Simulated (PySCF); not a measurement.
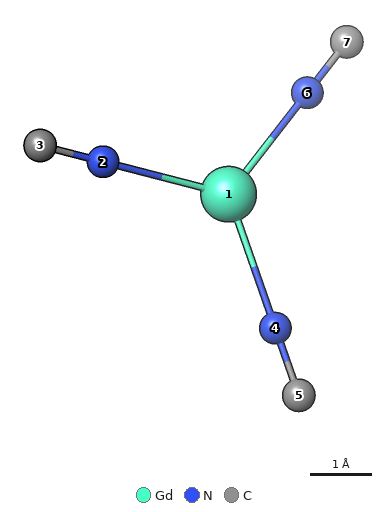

Starting structure of GdC3N3. Style: ball-and-stick. Shown at a tilt.

Theory: RKS PBE0, Gd lcecp-1-SVP with ECP53, N def2-SVP, C def2-SVP; non-relativistic Hamiltonian with scalar-relativistic core potentials; density fitting (PySCF 2.14.0).

Input file:
```
mol = gto.M(atom='''
Gd    -0.00000     0.00000    -0.00000
N      2.35522    -0.00002    -0.00000
C      3.53522    -0.00003    -0.00000
N     -1.17759     2.03969     0.00000
C     -1.76758     3.06160     0.00000
N     -1.17763    -2.03967    -0.00000
C     -1.76763    -3.06157    -0.00000''',
    basis={'Gd': 'lcecp-1-SVP', 'N': 'def2-SVP', 'C': 'def2-SVP'},
    ecp={'Gd': 'lcecp-1-SVP'},
    charge=0, spin=0)
mf = dft.RKS(mol, xc='PBE0')
mf.grids.atom_grid = (50, 194)  # f atoms: at least (60, 302), unpruned
mf = mf.density_fit()  # Gd AutoAux, N def2-universal-JKFIT, C def2-universal-JKFIT
mf.conv_tol = 1e-08; mf.max_cycle = 55
mf.kernel(dm0)
# quasi-Newton relaxation in Cartesian coordinates to a largest gradient under 0.00045 Eh/bohr, steps kept in the point group
```

Command:
```bash
OMP_NUM_THREADS=2 python run.py
```

Question: What does the optimiser find from here?

Answer: After 4 geometry steps the energy has fallen by 8.25 kcal/mol. The largest force component goes from 2.3 to 0.0018 eV/Å. The largest moves after the best rigid fit, 0.13 Å, are those of N2, N4 and N6. By element the largest moves are N 0.13 Å, C 0.12 Å. Gd stays in place. Near-neighbour distances that change, for instance: Gd1–N2 2.355 → 2.224 Å, N2–C3 1.180 → 1.187 Å. The run took 20 s on 2 threads of Arm Neoverse V2, on a shared host, peak memory 0.94 GiB.

History of the run:

```csv
step,"E − E(0), kcal/mol","largest force component, eV/Å"
0,0.00,2.3216
1,-5.47,1.1904
2,-8.15,0.2054
3,-8.25,0.0191
4,-8.25,0.0018
```

Final geometry:

```xyz
7

Gd    0.0000    0.0000    0.0000
N     2.2238    0.0000    0.0000
C     3.4108    0.0000    0.0000
N    -1.1119    1.9258    0.0000
C    -1.7054    2.9538    0.0000
N    -1.1119   -1.9258    0.0000
C    -1.7054   -2.9538    0.0000
```

The end point in the same view:

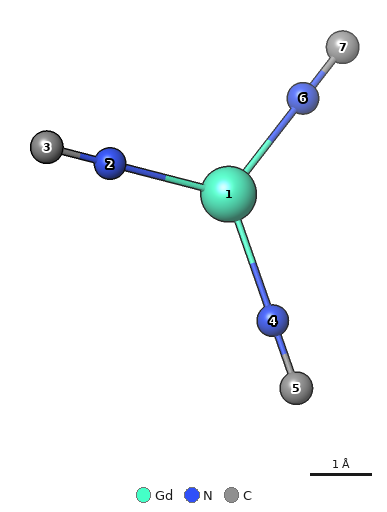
